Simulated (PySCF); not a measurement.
# Two runs on C4H8

System: C4H8.
Method of run 1: TDDFT PBE0/6-31G*, vertical, gas phase, core orbitals frozen in the response (PySCF 2.14.0).

The geometry comes from this level: PBE0-D3(BJ)/def2-SVP. Text and figures count atoms from 1; the logs count them from 0 in places.

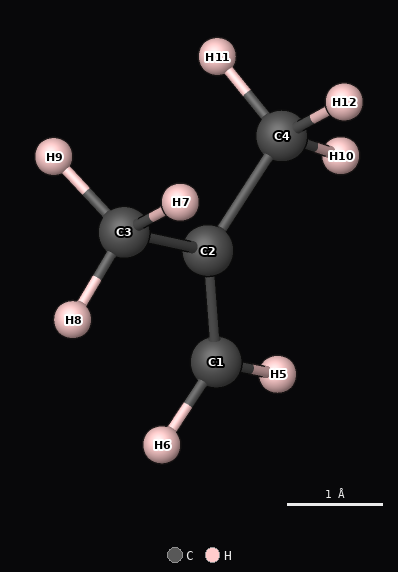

Figure 1. The structure (ball-and-stick view, seen at a tilt; atoms are numbered from 1 in the order of the input). Bond lengths as drawn: C–C 1.34 to 1.50 Å and C–H 1.09 to 1.10 Å.

**Input, run 1**
```
{"job": {"kind": "uv", "xc": "PBE0", "basis": "6-31G*"}, "charge": 0, "multiplicity": 1}
C      1.363741    -0.598211     0.439994
C      0.189270    -0.082379     0.060051
C     -1.117188    -0.712066     0.442926
C      0.093874     1.161054    -0.773388
H      2.310520    -0.130600     0.155189
H      1.418042    -1.505573     1.048171
H     -1.740054    -0.005466     1.017658
H     -0.976757    -1.618297     1.048457
H     -1.700454    -0.982608    -0.453805
H      1.083839     1.568665    -1.021150
H     -0.443617     0.961630    -1.716198
H     -0.480231     1.942992    -0.247534
```

The first line tells a small driver script what to run in PySCF; the rest is the geometry in Å.

Hardware: 1 CPU thread, shared host.

**Output (run 1)**
```
coarse grid: 9304 points
cycle   1  E = -157.0154932779  dE =  1.797e-01  |g| = 3.762e-01  |ddm| = 2.854e+00
cycle   2  E = -157.0159387390  dE = -4.455e-04  |g| = 3.779e-01  |ddm| = 8.192e-01
cycle   3  E = -157.0556063584  dE = -3.967e-02  |g| = 1.330e-02  |ddm| = 4.389e-01
cycle   4  E = -157.0555940844  dE =  1.227e-05  |g| = 1.562e-02  |ddm| = 2.655e-02
cycle   5  E = -157.0556580625  dE = -6.398e-05  |g| = 2.497e-03  |ddm| = 1.504e-02
cycle   6  E = -157.0556595281  dE = -1.466e-06  |g| = 6.068e-04  |ddm| = 2.885e-03
final grid: 87808 points
cycle   7  E = -157.0197032114  dE = -1.692e-05  |g| = 6.892e-03  |ddm| = 1.661e-02
cycle   8  E = -157.0197011095  dE =  2.102e-06  |g| = 7.543e-03  |ddm| = 1.558e-02
cycle   9  E = -157.0197165297  dE = -1.542e-05  |g| = 1.032e-03  |ddm| = 8.349e-03
cycle  10  E = -157.0197168022  dE = -2.726e-07  |g| = 1.056e-04  |ddm| = 9.232e-04
cycle  11  E = -157.0197168052  dE = -3.010e-09  |g| = 1.866e-05  |ddm| = 1.207e-04
cycle  12  E = -157.0197168053  dE = -8.242e-11  |g| = 7.883e-06  |ddm| = 3.614e-05
converged SCF energy = -157.0197168053

Static polarisability (au): isotropic 42.628, principal 28.756 43.376 55.753

Singlet excitations
state   eV       nm        f      main configurations
  1   7.7141    160.7   0.45958   H->L 0.97
  2   8.3549    148.4   0.01160   H->L+1 0.98
  3   8.5233    145.5   0.00000   H-1->L 0.98
  4   9.1418    135.6   0.00090   H-2->L 0.92
  5   9.4053    131.8   0.02642   H->L+2 0.93
  6   9.4550    131.1   0.00002   H->L+3 0.91
  7   9.6362    128.7   0.00000   H-3->L 0.93
  8  10.1525    122.1   0.00000   H->L+4 0.99
  9  10.3130    120.2   0.00047   H->L+5 0.98
 10  10.3703    119.6   0.05160   H-4->L 0.97

Triplet excitations (Tamm-Dancoff, eV): 4.3045 8.0300 8.1355 8.6193
```

For run 2 the input was changed thus:
```diff
-"basis": "6-31G*"
+"basis": "def2-SVP"
```

Predict how the results change.

The total energy of run 2 is 67.4 kcal/mol higher, which measures the change of settings and not a stability. The HOMO goes from −6.77 to −6.95 eV. The LUMO goes from 1.02 to 0.73 eV. The dipole moment goes from 0.52 to 0.59 D. The lowest excitation goes from 7.71 to 7.54 eV. The strongest computed line goes from 7.71 to 7.54 eV (the strongest in each run, whichever transition that is). The number of SCF iterations is the same. The basis functions go from 72 to 96.

**Output (run 2)**
```
coarse grid: 9304 points
cycle   1  E = -156.8549315732  dE =  1.501e-01  |g| = 3.359e-01  |ddm| = 3.273e+00
cycle   2  E = -156.8548619492  dE =  6.962e-05  |g| = 3.452e-01  |ddm| = 7.831e-01
cycle   3  E = -156.8880993342  dE = -3.324e-02  |g| = 1.726e-02  |ddm| = 4.123e-01
cycle   4  E = -156.8880636061  dE =  3.573e-05  |g| = 2.137e-02  |ddm| = 3.715e-02
cycle   5  E = -156.8881852135  dE = -1.216e-04  |g| = 2.392e-03  |ddm| = 2.109e-02
cycle   6  E = -156.8881865398  dE = -1.326e-06  |g| = 6.726e-04  |ddm| = 3.340e-03
final grid: 87808 points
cycle   7  E = -156.9123467128  dE = -1.763e-05  |g| = 6.582e-03  |ddm| = 2.125e-02
cycle   8  E = -156.9123441654  dE =  2.547e-06  |g| = 7.299e-03  |ddm| = 1.530e-02
cycle   9  E = -156.9123587932  dE = -1.463e-05  |g| = 9.971e-04  |ddm| = 8.455e-03
cycle  10  E = -156.9123590503  dE = -2.571e-07  |g| = 8.575e-05  |ddm| = 9.555e-04
cycle  11  E = -156.9123590523  dE = -1.949e-09  |g| = 2.140e-05  |ddm| = 1.236e-04
cycle  12  E = -156.9123590524  dE = -1.071e-10  |g| = 8.610e-06  |ddm| = 3.771e-05
converged SCF energy = -156.9123590524

Static polarisability (au): isotropic 44.878, principal 31.488 45.280 57.866

Singlet excitations
state   eV       nm        f      main configurations
  1   7.5389    164.5   0.47385   H->L 0.96
  2   7.6234    162.6   0.00868   H->L+1 0.99
  3   8.3702    148.1   0.00000   H-1->L 0.95
  4   8.6465    143.4   0.01585   H->L+2 0.97
  5   8.8039    140.8   0.00000   H->L+3 0.69, H->L+4 0.27
  6   9.0282    137.3   0.00681   H-2->L 0.95
  7   9.1935    134.9   0.00000   H->L+4 0.70, H->L+3 0.29
  8   9.4074    131.8   0.00000   H-3->L 0.98
  9   9.7186    127.6   0.00002   H->L+6 0.98
 10   9.7701    126.9   0.00064   H->L+5 0.97

Triplet excitations (Tamm-Dancoff, eV): 4.2787 7.4576 7.8695 8.4147
```

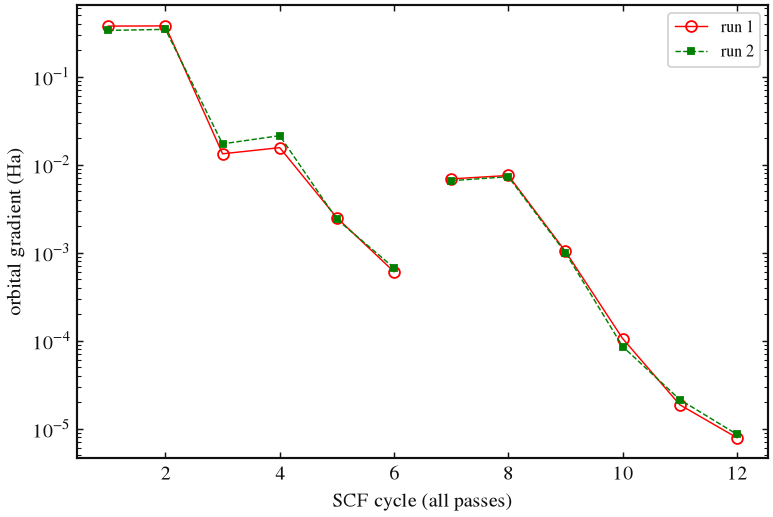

Figure 2. Convergence of the two runs: orbital gradient against the SCF cycle. A break in a curve parts two SCF passes (coarse and final grid). Run 1 takes 12 cycles in all, and run 2 takes 12.

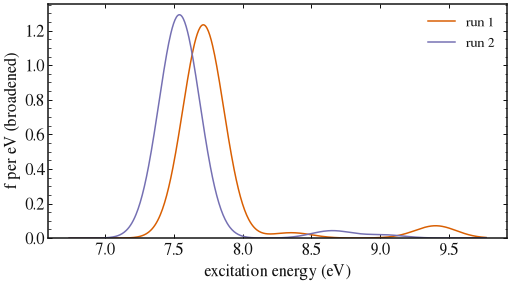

Figure 3. Absorption of the two runs from their computed states, each broadened by a Gaussian of 0.35 eV full width; the range ends where the shorter list of states ends.

**The two runs side by side**

```tsv
quantity	run 1	run 2
outcome	converged	converged
total energy (hartree)	−157.019717	−156.912359
HOMO (eV)	−6.77	−6.95
LUMO (eV)	1.02	0.73
dipole moment (D)	0.52	0.59
lowest excitation (eV)	7.71	7.54
SCF iterations	12	12
strongest computed line (eV)	7.71	7.54
basis functions	72	96
wall time (shared host)	3.8 s	5.1 s
```
